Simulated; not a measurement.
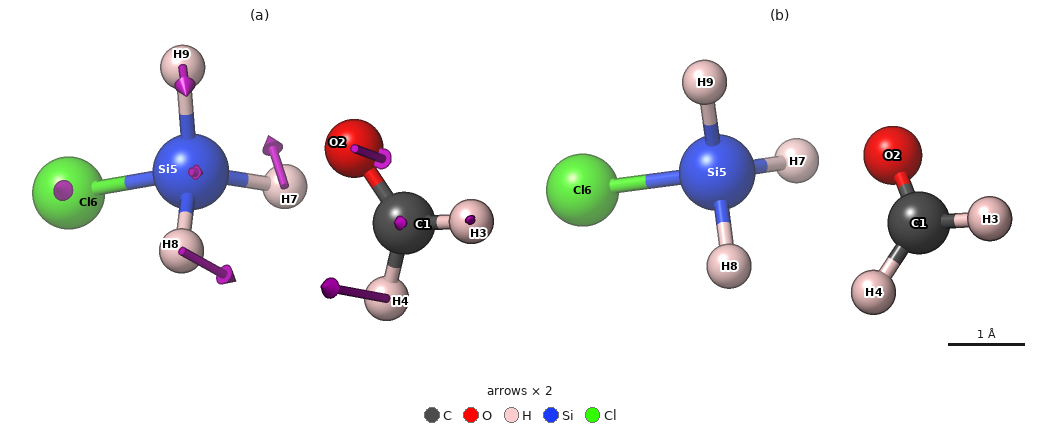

The structure of CH5ClOSi before (left) and after (right) a relaxation, at one scale. The purple arrows give the displacements, 2 times their true length.

The picture is a ball-and-stick view, seen from a free direction.

Computed with an electronic-structure code, RKS PBE0-D4/def2-TZVP. (force threshold 0.005 eV/Å; at most 200 steps)

> Describe what moved and what it gained.

The largest move after the best rigid fit is that of H4, 0.79 Å. Largest moves by element: H 0.79 Å, O 0.50 Å, Cl 0.22 Å, Si 0.11 Å, C 0.10 Å. Among the contacts that change: O2–Si5 2.800 → 2.722 Å, Si5–Cl6 2.097 → 2.074 Å, Si5–H7 1.499 → 1.477 Å, C1–H3 1.127 → 1.105 Å. After 26 accepted moves (36 points after the start) the energy has fallen by 5.30 kJ/mol. The largest force component goes from 1.1 to 0.004 eV/Å. The line search rejected the trial steps at points 2, 6, 8, 11, 18, 20, 23, 26 and more of the run. The forces were under the threshold at step 25, but the run went on from there. The run took 51 s on 4 threads of Intel Xeon 6975P-C, with other jobs on the host.

Limits of the set-up: the start holds two separate molecules, 2.7 Å apart at their closest, whose relative position is a soft coordinate.
